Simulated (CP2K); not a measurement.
**NEXAFS of 3-ethynylpyridine from linear-response TDDFT**

Where do the core excitations of 3-ethynylpyridine lie (N K edge), and which settings decide that?

Method: linear-response TDDFT with core-valence separation, all-electron GAPW, in CP2K 2026.2.

### Step 1. The structure

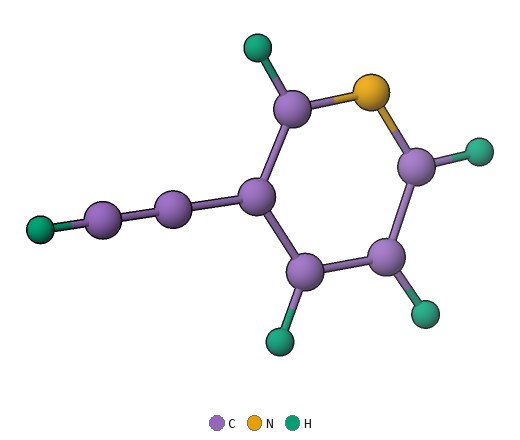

The cell as given, tilted (carbon purple, nitrogen orange, hydrogen teal).

Bond lengths: C1–C2 1.201 Å, C2–C3 1.429 Å, C3–C4 1.393 Å, C4–C5 1.394 Å, C5–C6 1.386 Å, C6–N7 1.351 Å, C3–C8 1.389 Å, N7–C8 1.356 Å, C1–H9 1.065 Å, C4–H10 1.087 Å, C5–H11 1.084 Å, C6–H12 1.086 Å, C8–H13 1.087 Å. Angles: C1–C2–C3 180.0°, C2–C1–H9 180.0°, C2–C3–C4 120.9°, C2–C3–C8 121.1°, C4–C3–C8 117.9°, C3–C4–C5 119.4°, C3–C4–H10 120.7°, C5–C4–H10 119.9°, C4–C5–C6 118.4°, C4–C5–H11 121.0°, C6–C5–H11 120.6°, C5–C6–N7 123.8°, C5–C6–H12 121.0°, N7–C6–H12 115.2°.

### Step 2. Geometry

The start structure is a rough guess, built from the bonding pattern.

File run.inp:

```
&GLOBAL
  PROJECT mol
  RUN_TYPE GEO_OPT
  PRINT_LEVEL LOW
  PREFERRED_DIAG_LIBRARY SCALAPACK
&END GLOBAL
&MOTION
  &GEO_OPT
    OPTIMIZER BFGS
    MAX_ITER 60
    MAX_FORCE 6.0E-4
    MAX_DR 6.0E-3
    RMS_DR 3.0E-3
  &END GEO_OPT
&END MOTION
&FORCE_EVAL
  &DFT
    BASIS_SET_FILE_NAME BASIS_MOLOPT_UZH
    POTENTIAL_FILE_NAME POTENTIAL_UZH
    CHARGE 0
    &MGRID
      CUTOFF 320
      REL_CUTOFF 40
    &END MGRID
    &SCF
      EPS_SCF 1.0E-6
      MAX_SCF 60
    &END SCF
    &XC
      &XC_FUNCTIONAL PBE
      &END XC_FUNCTIONAL
    &END XC
  &END DFT
  &SUBSYS
    &CELL
      ABC 15 15 15
      PERIODIC XYZ
    &END CELL
    &TOPOLOGY
      &CENTER_COORDINATES
      &END CENTER_COORDINATES
    &END TOPOLOGY
    &COORD
      C     3.140900    0.177800   -0.642000
      C     1.969500    0.156000   -0.378600
      C     0.575700    0.129200   -0.065500
      C    -0.225200   -0.941400   -0.455600
      C    -1.580900   -0.934400   -0.133200
      C    -2.085200    0.148700    0.570300
      N    -1.337400    1.202800    0.964000
      C    -0.022500    1.167900    0.636100
      H     4.180100    0.197300   -0.875700
      H     0.196800   -1.777600   -1.006400
      H    -2.228300   -1.754100   -0.423900
      H    -3.135400    0.198500    0.844000
      H     0.551800    2.029200    0.966400
    &END COORD
    &KIND C
      BASIS_SET TZV2P-MOLOPT-PBE-GTH-q4
      POTENTIAL GTH-PBE-q4
    &END KIND
    &KIND N
      BASIS_SET TZV2P-MOLOPT-PBE-GTH-q5
      POTENTIAL GTH-PBE-q5
    &END KIND
    &KIND H
      BASIS_SET TZV2P-MOLOPT-PBE-GTH-q1
      POTENTIAL GTH-PBE-q1
    &END KIND
  &END SUBSYS
&END FORCE_EVAL
```

On the command line:

```
$ OMP_NUM_THREADS=2 cp2k.psmp -i run.inp -o run.out
```

Numbers of over 12 decimals in the logs are rounded to 6 here.

The program printed:

```text
 [... set-up and first SCF ...]
    20 DIIS/Diag.  0.55E-06    2.1     0.00000090       -52.6392691556 -1.36E-12
  *** SCF run converged in    20 steps ***
  Electronic density on regular grids:        -37.9999999995        0.0000000005
  Core density on regular grids:               37.9999999971       -0.0000000029
  Total charge density on r-space grids:       -0.0000000025
  Total charge density g-space grids:          -0.0000000025
  Overlap energy of the core charge distribution:               1.8358e-05
[...]
Total charge density on r-space grids:       -0.0000000026
  Total charge density g-space grids:          -0.0000000026
  Overlap energy of the core charge distribution:               1.41674e-05
  Self energy of the core charge distribution:               -125.201044
  Core Hamiltonian energy:                                     38.707073
  Hartree energy:                                              50.211091
  Exchange-correlation energy:                                -16.357856
  Total energy:                                               -52.640722
 ENERGY| Total FORCE_EVAL ( QS ) energy [hartree]            -52.640722
```

It took 3.4 min on 2 threads of Arm Neoverse V1, shared host; peak memory 1.6 GiB; 5.7 min of CPU time.

The optimisation converged. Bond lengths (Å): C1–C2 1.215, C2–C3 1.423, C3–C4 1.408, C3–C8 1.414, C4–C5 1.392, C5–C6 1.399, C6–N7 1.347, N7–C8 1.339, C–H 1.070 to 1.093.

### Step 3. N K edge, PBEh(45%), aug-cc-pVDZ

One atom of each bonding pattern is excited: N7 (bonded to 2 C).

File run.inp:

```
&GLOBAL
  PROJECT mol
  RUN_TYPE ENERGY
  PRINT_LEVEL LOW
  PREFERRED_DIAG_LIBRARY SCALAPACK
&END GLOBAL
&FORCE_EVAL
  &DFT
    BASIS_SET_FILE_NAME EMSL_BASIS_SETS
    POTENTIAL_FILE_NAME POTENTIAL
    AUTO_BASIS RI_XAS MEDIUM
    CHARGE 0
    &MGRID
      CUTOFF 300
      REL_CUTOFF 50
      NGRIDS 5
    &END MGRID
    &QS
      METHOD GAPW
    &END QS
    &POISSON
      PERIODIC NONE
      PSOLVER WAVELET
    &END POISSON
    &SCF
      SCF_GUESS ATOMIC
      EPS_SCF 1.0E-07
      MAX_SCF 60
    &END SCF
    &XC
      &XC_FUNCTIONAL
        &HYB_GGA_XC_PBEH
          _BETA 0.45
        &END HYB_GGA_XC_PBEH
      &END XC_FUNCTIONAL
      &HF
        FRACTION 0.45
        &MEMORY
          MAX_MEMORY 4800
        &END MEMORY
      &END HF
    &END XC
    &XAS_TDP
      &DONOR_STATES
        DEFINE_EXCITED BY_INDEX
        ATOM_LIST 7
        STATE_TYPES 1s
        N_SEARCH 8
        LOCALIZE
      &END DONOR_STATES
      TAMM_DANCOFF T
      N_EXCITED 30
      GRID N 150 200
      &KERNEL
        RI_REGION 3
        &XC_FUNCTIONAL
          &HYB_GGA_XC_PBEH
            _BETA 0.45
          &END HYB_GGA_XC_PBEH
        &END XC_FUNCTIONAL
        &EXACT_EXCHANGE
          FRACTION 0.45
        &END EXACT_EXCHANGE
      &END KERNEL
    &END XAS_TDP
    &LOCALIZE
    &END LOCALIZE
  &END DFT
  &SUBSYS
    &CELL
      ABC 16 16 16
      PERIODIC NONE
    &END CELL
    &TOPOLOGY
      &CENTER_COORDINATES
      &END CENTER_COORDINATES
    &END TOPOLOGY
    &COORD
      C     3.152750    0.182279   -0.647486
      C     1.968158    0.158062   -0.379100
      C     0.579009    0.123405   -0.070311
      C    -0.232757   -0.958145   -0.462144
      C    -1.584639   -0.934757   -0.132574
      C    -2.088349    0.158658    0.579726
      N    -1.334240    1.205107    0.968432
      C    -0.035243    1.176215    0.645751
      H     4.196332    0.198932   -0.881140
      H     0.203455   -1.789143   -1.014754
      H    -2.242736   -1.754107   -0.421163
      H    -3.146282    0.202099    0.849959
      H     0.564543    2.031395    0.964804
    &END COORD
    &KIND C
      BASIS_SET aug-cc-pVDZ
      POTENTIAL ALL
    &END KIND
    &KIND N
      BASIS_SET aug-cc-pVDZ
      POTENTIAL ALL
    &END KIND
    &KIND H
      BASIS_SET aug-cc-pVDZ
      POTENTIAL ALL
    &END KIND
  &END SUBSYS
&END FORCE_EVAL
```

The program printed:

```text
[banner, memory and clock lines left out]
 [... set-up lines ...]
 [... banner ...]
 TOTAL NUMBERS AND MAXIMUM NUMBERS
  Total number of            - Atomic kinds:                                   3
                             - Atoms:                                         13
                             - Shell sets:                                    89
                             - Shells:                                        97
                             - Primitive Cartesian functions:                171
                             - Cartesian basis functions:                    245
                             - Spherical basis functions:                    229
  Maximum angular momentum of the orbital basis functions:                     2
 SCF PARAMETERS         Density guess:                                    ATOMIC
                        max_scf:                                              60
                        max_scf_history:                                       0
                        max_diis:                                              4
                        eps_scf:                                        1.00E-07
                        eps_scf_history:                                0.00E+00
                        eps_diis:                                       1.00E-01
                        eps_eigval:                                     1.00E-05
                        level_shift [a.u.]:                             0.000000
                        Mixing method:                           DIRECT_P_MIXING
                        No outer SCF
 Extrapolation method: initial_guess
 Number of electrons:                                                         54
 Number of occupied orbitals:                                                 27
 Number of molecular orbitals:                                                27
 Number of orbital functions:                                                229
 Number of independent orbital functions:                                    229
 SCF WAVEFUNCTION OPTIMIZATION
  Step     Update method      Time    Convergence         Total energy    Change
     1 P_Mix/Diag. 0.40E+00   30.5     7.24509307      -326.5212489784 -3.27E+02
     2 P_Mix/Diag. 0.40E+00    7.1     3.94844871      -325.2729971144  1.25E+00
     3 P_Mix/Diag. 0.40E+00    7.0     2.32920426      -324.6980738630  5.75E-01
     4 P_Mix/Diag. 0.40E+00    7.2     1.42606928      -324.4197144303  2.78E-01
     5 P_Mix/Diag. 0.40E+00    7.2     0.89540060      -324.2775520317  1.42E-01
     6 P_Mix/Diag. 0.40E+00    7.6     0.56949603      -324.2014916088  7.61E-02
     7 P_Mix/Diag. 0.40E+00    7.3     0.36534207      -324.1592949210  4.22E-02
     8 P_Mix/Diag. 0.40E+00    7.2     0.23570698      -324.1352632311  2.40E-02
     9 P_Mix/Diag. 0.40E+00    7.1     0.15272285      -324.1213280686  1.39E-02
    10 P_Mix/Diag. 0.40E+00    7.1     0.09930181      -324.1131502548  8.18E-03
    11 DIIS/Diag.  0.55E-03    7.2     0.07545882      -324.1083135655  4.84E-03
    12 DIIS/Diag.  0.22E-04    7.1     0.00021633      -324.1011696056  7.14E-03
    13 DIIS/Diag.  0.62E-05    6.9     0.00003990      -324.1011696072 -1.65E-09
    14 DIIS/Diag.  0.36E-05    7.1     0.00001586      -324.1011696073 -7.30E-11
    15 DIIS/Diag.  0.21E-05    7.1     0.00000547      -324.1011696073 -1.60E-11
    16 DIIS/Diag.  0.21E-05    6.9     0.00000395      -324.1011696073 -6.25E-13
    17 DIIS/Diag.  0.23E-06    7.1     0.00000053      -324.1011696073 -2.05E-12
    18 DIIS/Diag.  0.14E-06    7.1     0.00000013      -324.1011696073 -1.71E-13
    19 DIIS/Diag.  0.23E-07    6.9     0.00000004      -324.1011696073 -5.12E-13
  *** SCF run converged in    19 steps ***
  Electronic density on regular grids:        -39.1026355369       14.8973644631
  Core density on regular grids:               54.0000000000       -0.0000000000
  Hard and soft densities (Lebedev):         -319.1670612714     -304.2696962692
  Total Rho_soft + Rho1_hard - Rho1_soft      -54.0000005390
  Total charge density (r-space):              -0.0000005391
  Total Rho_soft + Rho0_soft (g-space):        -0.0000006125
  Overlap energy of the core charge distribution:               6.16599e-05
  Self energy of the core charge distribution:               -258.641173
  Core Hamiltonian energy:                                    -56.691274
  Hartree energy:                                             102.955227
  Exchange-correlation energy:                                -10.079256
  Hartree-Fock Exchange energy:                               -20.051014
  GAPW| Exc from hard and soft atomic rho1:                   -16.142879
  GAPW| local Eh = 1 center integrals:                        -65.450863
  Total energy:                                              -324.101170
  !===========================================================================!
  !                              XAS TDP                                      !
  !    Starting TDDFPT driven X-rays absorption spectroscopy calculations     !
  !===========================================================================!
  # Create and initialize the XAS_TDP environment
 LOCALIZE| The spread relative to a set of orbitals is computed
 LOCALIZE| Orbitals to be localized: Those with index between          1 and        8
 LOCALIZE| Spread defined by the Berry phase operator
 LOCALIZE| Optimal unitary transformation generated by Jacobi algorithm
  XAS_TDP| Reference calculation: Restricted Closed-Shell Kohn-Sham
  XAS_TDP| Tamm-Dancoff Approximation (TDA): On
  XAS_TDP| Transition Dipole Representation: VELOCITY
  XAS_TDP| EPS_PGF_XAS: 1.0E-05 (= EPS_PGF_ORB)
  XAS_TDP| EPS_FILTER: 1.0E-10
  XAS_TDP| Radial Grid(s) Info: Kind,  na,  nr
                                   N, 150, 200
  XAS_TDP| RI Region's Radius:  3.00 Ang
  XAS_TDP| XC Kernel Functional(s) used for the kernel:
 [... set-up lines ...]
  XAS_TDP| Exact Exchange Kernel: Yes
  EXACT_EXCHANGE| Scale: 0.450
  EXACT_EXCHANGE| Potential : Coulomb
  EXACT_EXCHANGE| EPS_SCREENING: 1.0E-08
  XAS_TDP| Overlap matrix occupation:  1.00
  # Localizing core orbitals for better identification
    Spread Functional     sum_in -w_i ln(|z_in|^2)    sum_in w_i(1-|z_in|^2)
                          sum_in w_i(1-|z_in|^2)/n
    Initial Spread (Berry) :                 1.1367896910        1.1348748859
                                             0.1418593607
    Localization by iterative Jacobi rotation
    Localization  for spin   1 converged in      2 iterations
    Spread Functional     sum_in -w_i ln(|z_in|^2)    sum_in w_i(1-|z_in|^2)
                          sum_in w_i(1-|z_in|^2)/n
    Total Spread (Berry) :                   0.7601625233        0.7596381044
                                             0.0949547631
  # Diagonalize localized MOs wrt the KS matrix in the subspace of each excited
    atom for better donor state identification.
  # Assign the relevant subset of the    8  lowest energy MOs to excited atoms
                    Associated    Associated        Distance to   MO spread (Ang^2)
  Spin  MO index    atom index     atom kind    MO center (Ang)   -w_i ln(|z_ij|^2)
     1         1             7             N          1.829E-04           1.985E-02
  # Integrating the xc kernel on the atomic grids ...
      Excited atom, natoms in RI_REGION:
                 7                    8
  # Computing the RI 3-center Coulomb integrals ...
  # Computing the RI 3-center Exchange integrals for batch    1(/   1) of 1 atoms of kind: N
  # Start of calculations for donor state of type 1s for atom   7 of kind N
    The following localized MO(s) have been associated with the donor state(s)
    based on the overlap with the components of a minimal STO basis:
                                             Spin   MO index     overlap(sum)
                                                1          1          0.99152
    The next best overlap for spin 1 is 0.00000 for MO with index    1
    Mulliken population analysis retricted to the associated MO(s) yields:
                                                  Spin  MO index     charge
                                                     1         1      0.991
    Calculations done:
    First singlet XAS excitation energy (eV):                394.834770
  !===========================================================================!
  !     End of TDDFPT driven X-rays absorption spectroscopy calculations      !
  !===========================================================================!
 ENERGY| Total FORCE_EVAL ( QS ) energy [hartree]           -324.101170
```

The job ended after 2.8 min (2 threads; peak memory 3.5 GiB; 4.8 min of CPU time).

229 basis functions. The leading line of an atom is its first one with 35 % of the strongest within 2.5 eV of its lowest line over the strength cut. The first lines with a strength over 0.0015, states within 0.01 eV together:

| atom | energy (eV) | states | strength, one atom |
| --- | --- | --- | --- |
| N7 (bonded to 2 C) | 394.83 | 1 | 0.0518 |
|  | 400.49 | 2 | 0.0069 |
|  | 402.12 | 1 | 0.0046 |
|  | 402.36 | 1 | 0.0024 |
|  | 402.45 | 1 | 0.0029 |
|  | 403.05 | 1 | 0.0021 |
|  | 403.35 | 1 | 0.0037 |

On this uncorrected scale the thresholds (GW2X ionisation energy less its shift, from the run below) lie at N7 400.9 eV; lines above them are discretised continuum.

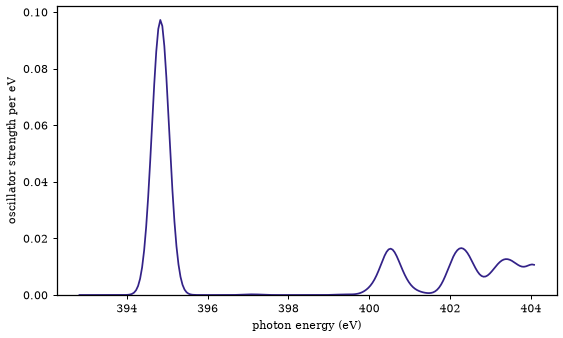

The N K spectrum of all atoms, Gaussian full width 0.5 eV.

### Step 4. GW2X correction, N K edge

Changed: GW2X switched on. The orbitals of the earlier run with this functional and basis are copied in, so most of the SCF is skipped.

Edit run.inp of step 3 so:

```diff
@@ -25,3 +25,3 @@
     &SCF
-      SCF_GUESS ATOMIC
+      SCF_GUESS RESTART
       EPS_SCF 1.0E-07
@@ -64,2 +64,4 @@
       &END KERNEL
+      &GW2X
+      &END GW2X
     &END XAS_TDP
```

The program printed:

```text
 [... SCF ...]
 Total energy:                                              -324.101170
 [...]
  # Start of calculations for donor state of type 1s for atom   7 of kind N
    The following localized MO(s) have been associated with the donor state(s)
    based on the overlap with the components of a minimal STO basis:
                                             Spin   MO index     overlap(sum)
                                                1          1          0.99152
    The next best overlap for spin 1 is 0.00000 for MO with index    1
    Mulliken population analysis retricted to the associated MO(s) yields:
                                                  Spin  MO index     charge
                                                     1         1      0.991
    - GW2X correction for donor MO with spin  1 and MO index    1:
                             iteration                convergence (eV)
                                     1                       13.801340
                                     2                        4.064403
                                     3                        0.115119
                                     4                        0.000075
      Final GW2X shift for this donor MO (eV):   4.806821
    Calculations done:
    First singlet XAS excitation energy (eV):                399.641591
    Ionization potentials for XPS (GW2X):                    405.660307
  !===========================================================================!
  !     End of TDDFPT driven X-rays absorption spectroscopy calculations      !
  !===========================================================================!
 ENERGY| Total FORCE_EVAL ( QS ) energy [hartree]           -322.385831
```

It took 44 s on 2 threads; peak memory 3.6 GiB; 78 s of CPU time.

The closing ENERGY line (-322.386 Ha) differs from the SCF total energy (-324.101 Ha); it is printed after the GW2X step and isn't used here.

Against PBEh(45%) in aug-cc-pVDZ, the leading line moves by +4.81 eV, to 399.64 eV.

| atom | GW2X shift (eV) | core ionisation energy (eV) | leading line (eV) | term value (eV) |
| --- | --- | --- | --- | --- |
| N7 | 4.81 | 405.66 | 399.64 | 6.02 |

### Step 5. Another functional, N K edge

Changed: functional from PBEh(45%) to PBE0.

Edit run.inp of step 3 so:

```diff
@@ -32,3 +32,2 @@
         &HYB_GGA_XC_PBEH
-          _BETA 0.45
         &END HYB_GGA_XC_PBEH
@@ -36,3 +35,3 @@
       &HF
-        FRACTION 0.45
+        FRACTION 0.25
         &MEMORY
@@ -57,3 +56,2 @@
           &HYB_GGA_XC_PBEH
-            _BETA 0.45
           &END HYB_GGA_XC_PBEH
@@ -61,3 +59,3 @@
         &EXACT_EXCHANGE
-          FRACTION 0.45
+          FRACTION 0.25
         &END EXACT_EXCHANGE
```

The program printed:

```text
 [... SCF ...]
 Total energy:                                              -324.079117
 [...]
  # Start of calculations for donor state of type 1s for atom   7 of kind N
    The following localized MO(s) have been associated with the donor state(s)
    based on the overlap with the components of a minimal STO basis:
                                             Spin   MO index     overlap(sum)
                                                1          1          0.98959
    The next best overlap for spin 1 is 0.00000 for MO with index    1
    Mulliken population analysis retricted to the associated MO(s) yields:
                                                  Spin  MO index     charge
                                                     1         1      0.989
    Calculations done:
    First singlet XAS excitation energy (eV):                388.202599
  !===========================================================================!
  !     End of TDDFPT driven X-rays absorption spectroscopy calculations      !
  !===========================================================================!
 ENERGY| Total FORCE_EVAL ( QS ) energy [hartree]           -324.079117
```

Elapsed: 2.8 min, on 2 threads; peak memory 3.5 GiB; 4.8 min of CPU time.

Against PBEh(45%) in aug-cc-pVDZ, the leading line moves by -6.63 eV, to 388.20 eV; the strength of N7's goes from 0.0518 to 0.0385. The next line of N7 over the strength cut lies 3.72 eV higher, against 5.66.

(Part 1 of 2 ends here.)

[Banner, clock and machine lines of the logs are left out without a mark of their own.]

[Logs are printed without paths, hosts, clocks, repeated set-up lines and the standing remarks that a program may print on its own settings, such as how far it seeks lower states.]

[Hosts, paths, dates, database ids (printed as entryN), source tags and the programs' standing remarks are cut or masked in the printed files.]
